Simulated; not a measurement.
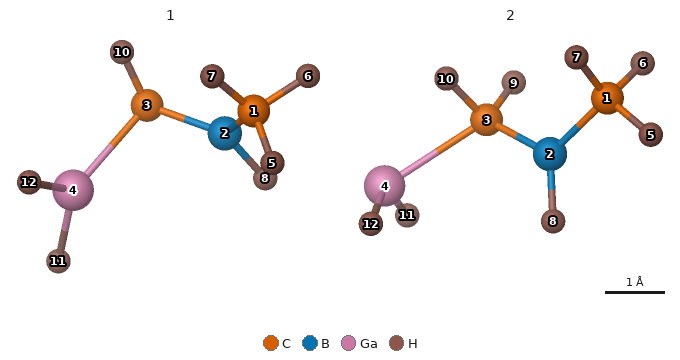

Two geometries of C₂H₈BGa (coarse preliminary run), drawn at one scale. One is the start of a relaxation, the other its converged end. Style: ball-and-stick. Shown from a free direction.

Level of theory: RKS PBE-D4/def2-SVP. (force threshold 0.03 eV/Å; at most 200 steps)

Which one is relaxed?

Answer. Structure 1 is the relaxed one. The start comes from a force field. H8 moves most after the best rigid fit: 1.74 Å. Largest moves by element: H 1.74 Å, Ga 0.67 Å, B 0.67 Å, C 0.40 Å. Near-neighbour distances that change, for instance: Ga4–H11 1.153 → 1.580 Å, C3–Ga4 2.088 → 2.009 Å, B2–H8 1.161 → 1.226 Å, C1–H5 1.171 → 1.112 Å. Among the angles between lasting bonds that change: C3–Ga4–H11 89.3° → 119.4°, Ga4–C3–H9 127.9° → 103.6°, Ga4–C3–H10 81.3° → 103.9°. Among other motions, groups turn about C1–B2 by about 55°. Over 17 accepted moves (19 points after the start) the energy falls by 463.4 kJ/mol. The largest force component goes from 15 to 0.016 eV/Å. The line search rejected the trial steps at points 11, 15 of the run, counted from 0. The forces were under the threshold at step 16 (counted from 0), but the run went on from there.

The run behind this (12 atoms in its input) took 26 s (wall time) on 4 threads of Arm Neoverse V1. The command was `dft run in.yaml --threads 4 --pin off --events-out ev --progress --plain --max-ram 10444MiB`. The host was shared, and the program was a development build.
